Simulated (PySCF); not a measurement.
# Two runs on C3H6BNO2

System: C3H6BNO2, SMILES [NH3+][BH2-]C#CC(=O)O.
Method of run A: GIAO PBE0/STO-3G NMR shielding, non-relativistic, gas phase (PySCF 2.14.0).

The geometry comes from this level: PBE0-D3(BJ)/def2-SVP. Text and figures count atoms from 1; the logs count them from 0 in places.

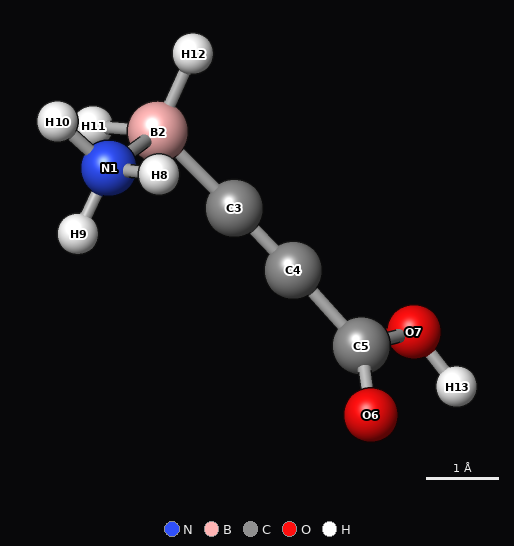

Figure 1. The input geometry (ball-and-stick view, seen at a tilt; atoms are numbered from 1 in the order of the input). Bond lengths as drawn: B–C 1.56 Å, B–H 1.22 Å, B–N 1.63 Å, C–C 1.22 to 1.44 Å, C–O 1.21 to 1.34 Å, H–N 1.02 Å and H–O 0.97 Å.

### Input file, run A
```
{"job": {"kind": "nmr", "xc": "PBE0", "basis": "STO-3G", "pop": true}, "charge": 0, "multiplicity": 1}
N     -2.318080    -0.240805     0.191304
B     -1.337404     0.498597    -0.883802
C      0.119876     0.245948    -0.383781
C      1.240456     0.021717     0.048506
C      2.528552    -0.279105     0.617845
O      2.699724    -0.938351     1.614823
O      3.540840     0.252911    -0.080943
H     -2.183213     0.143388     1.128370
H     -2.118903    -1.241663     0.241566
H     -3.299225    -0.121667    -0.063927
H     -1.566925    -0.023984    -1.964174
H     -1.648574     1.680135    -0.860811
H      4.348420    -0.014722     0.384593
```

The first line tells a small driver script what to run in PySCF; the rest is the geometry in Å.

Launched with:
```bash
OMP_NUM_THREADS=1 python <driver script> task.json out
```

Hardware: 1 CPU thread, shared host.

### Output (run A)
```
coarse grid: 11304 points
cycle   1  E = -342.8571580143  dE =  1.369e+00  |g| = 7.740e-01  |ddm| = 4.827e+00
cycle   2  E = -342.5552084802  dE =  3.019e-01  |g| = 1.391e+00  |ddm| = 2.339e+00
cycle   3  E = -343.0167167333  dE = -4.615e-01  |g| = 3.566e-01  |ddm| = 1.711e+00
cycle   4  E = -343.0525972730  dE = -3.588e-02  |g| = 7.234e-02  |ddm| = 5.187e-01
cycle   5  E = -343.0541393862  dE = -1.542e-03  |g| = 1.440e-02  |ddm| = 9.949e-02
cycle   6  E = -343.0541757893  dE = -3.640e-05  |g| = 9.257e-03  |ddm| = 2.260e-02
cycle   7  E = -343.0542002031  dE = -2.441e-05  |g| = 1.213e-03  |ddm| = 1.096e-02
cycle   8  E = -343.0542006960  dE = -4.929e-07  |g| = 1.598e-04  |ddm| = 1.808e-03
final grid: 110472 points
cycle   9  E = -343.0164841154  dE = -2.959e-06  |g| = 6.887e-03  |ddm| = 1.841e-02
cycle  10  E = -343.0164637796  dE =  2.034e-05  |g| = 1.085e-02  |ddm| = 2.046e-02
cycle  11  E = -343.0164965884  dE = -3.281e-05  |g| = 2.269e-03  |ddm| = 1.431e-02
cycle  12  E = -343.0164981576  dE = -1.569e-06  |g| = 1.634e-04  |ddm| = 2.969e-03
cycle  13  E = -343.0164981635  dE = -5.964e-09  |g| = 9.301e-05  |ddm| = 2.414e-04
cycle  14  E = -343.0164981657  dE = -2.145e-09  |g| = 2.565e-05  |ddm| = 1.104e-04
cycle  15  E = -343.0164981659  dE = -1.841e-10  |g| = 5.861e-06  |ddm| = 3.283e-05
converged SCF energy = -343.0164981659

GIAO shielding tensors (ppm)
atom      isotropic    diamagn.    paramagn.     s11        s22        s33       span
  0 N      288.410     304.420     -16.010    283.806    288.269    293.156      9.350
  1 B      141.275     193.550     -52.275    130.131    131.458    162.235     32.104
  2 C      142.894     266.025    -123.131     84.140     95.406    249.135    164.994
  3 C      157.897     268.988    -111.091    102.345    108.751    262.595    160.249
  4 C      126.961     259.322    -132.361     45.554    154.364    180.965    135.411
  5 O      -53.166     384.252    -437.418   -408.980   -154.778    404.260    813.240
  6 O      211.640     374.830    -163.190     67.315    279.624    287.980    220.665
  7 H       29.651      28.145       1.505     23.590     25.678     39.683     16.093
  8 H       29.653      28.125       1.529     23.589     25.670     39.701     16.112
  9 H       29.786      26.352       3.434     23.296     24.553     41.510     18.214
 10 H       30.989      31.101      -0.112     27.499     30.518     34.948      7.449
 11 H       30.989      31.132      -0.143     27.489     30.520     34.959      7.470
 12 H       27.385      28.174      -0.789     21.694     26.210     34.252     12.558
```

For run B the input was changed thus:
```diff
-"basis": "STO-3G"
+"basis": "cc-pVDZ"
```

How does run B compare with run A?

The total energy of run B is 2865.6 kcal/mol lower, which measures the change of settings and not a stability. The HOMO goes from −3.97 to −7.12 eV. The LUMO goes from 3.19 to −0.34 eV. The dipole moment goes from 5.83 to 5.38 D. Of all shieldings, the largest change is that of C5, by −78.3 ppm. The number of SCF iterations is the same. The basis functions go from 41 to 128.

### Output (run B)
```
coarse grid: 11304 points
cycle   1  E = -347.3879444306  dE =  1.121e+00  |g| = 9.518e-01  |ddm| = 7.204e+00
cycle   2  E = -347.0660229886  dE =  3.219e-01  |g| = 1.627e+00  |ddm| = 4.012e+00
cycle   3  E = -347.5527116796  dE = -4.867e-01  |g| = 3.270e-01  |ddm| = 2.595e+00
cycle   4  E = -347.5741989781  dE = -2.149e-02  |g| = 8.691e-02  |ddm| = 5.333e-01
cycle   5  E = -347.5755362803  dE = -1.337e-03  |g| = 2.321e-02  |ddm| = 1.393e-01
cycle   6  E = -347.5756638967  dE = -1.276e-04  |g| = 9.078e-03  |ddm| = 5.533e-02
cycle   7  E = -347.5756821294  dE = -1.823e-05  |g| = 4.016e-03  |ddm| = 1.543e-02
cycle   8  E = -347.5756858616  dE = -3.732e-06  |g| = 8.003e-04  |ddm| = 5.796e-03
final grid: 110472 points
cycle   9  E = -347.5830511215  dE = -2.446e-05  |g| = 1.002e-02  |ddm| = 6.826e-02
cycle  10  E = -347.5830211356  dE =  2.999e-05  |g| = 1.596e-02  |ddm| = 3.790e-02
cycle  11  E = -347.5830717207  dE = -5.059e-05  |g| = 2.535e-03  |ddm| = 2.355e-02
cycle  12  E = -347.5830729859  dE = -1.265e-06  |g| = 3.730e-04  |ddm| = 3.698e-03
cycle  13  E = -347.5830730137  dE = -2.783e-08  |g| = 9.722e-05  |ddm| = 7.744e-04
cycle  14  E = -347.5830730154  dE = -1.684e-09  |g| = 4.783e-05  |ddm| = 1.998e-04
cycle  15  E = -347.5830730158  dE = -4.421e-10  |g| = 1.897e-05  |ddm| = 7.842e-05
converged SCF energy = -347.5830730158

GIAO shielding tensors (ppm)
atom      isotropic    diamagn.    paramagn.     s11        s22        s33       span
  0 N      234.052     303.031     -68.979    227.547    230.555    244.053     16.506
  1 B      135.408     201.700     -66.293    126.196    131.849    148.178     21.981
  2 C       91.261     264.349    -173.088     -2.307     30.557    245.532    247.839
  3 C      103.891     257.188    -153.297     24.443     37.052    250.179    225.736
  4 C       48.631     257.423    -208.792    -41.798     86.453    101.239    143.036
  5 O      -62.110     406.774    -468.884   -282.560   -174.623    270.855    553.415
  6 O      144.011     382.351    -238.340     -1.271    161.947    271.357    272.628
  7 H       28.719      29.875      -1.156     23.490     25.644     37.023     13.533
  8 H       28.726      29.846      -1.120     23.500     25.624     37.054     13.554
  9 H       28.868      26.141       2.726     22.725     24.785     39.093     16.368
 10 H       28.739      31.169      -2.430     25.481     28.930     31.807      6.326
 11 H       28.741      31.201      -2.460     25.471     28.935     31.818      6.347
 12 H       26.520      27.318      -0.798     21.538     24.091     33.932     12.394
```

### The two runs side by side

| quantity | run A | run B |
| --- | --- | --- |
| outcome | converged | converged |
| total energy (hartree) | −343.016498 | −347.583073 |
| HOMO (eV) | −3.97 | −7.12 |
| LUMO (eV) | 3.19 | −0.34 |
| dipole moment (D) | 5.83 | 5.38 |
| shielding of N1 (ppm) | 288.4 | 234.1 |
| shielding of B2 (ppm) | 141.3 | 135.4 |
| shielding of C3 (ppm) | 142.9 | 91.3 |
| shielding of C4 (ppm) | 157.9 | 103.9 |
| shielding of C5 (ppm) | 127.0 | 48.6 |
| shielding of O6 (ppm) | −53.2 | −62.1 |
| shielding of O7 (ppm) | 211.6 | 144.0 |
| SCF iterations | 15 | 15 |
| basis functions | 41 | 128 |
| wall time (shared host) | 3.8 s | 13 s |

Hardware for the timed runs behind this: one thread of Arm Neoverse V1. The machines were shared with other jobs.
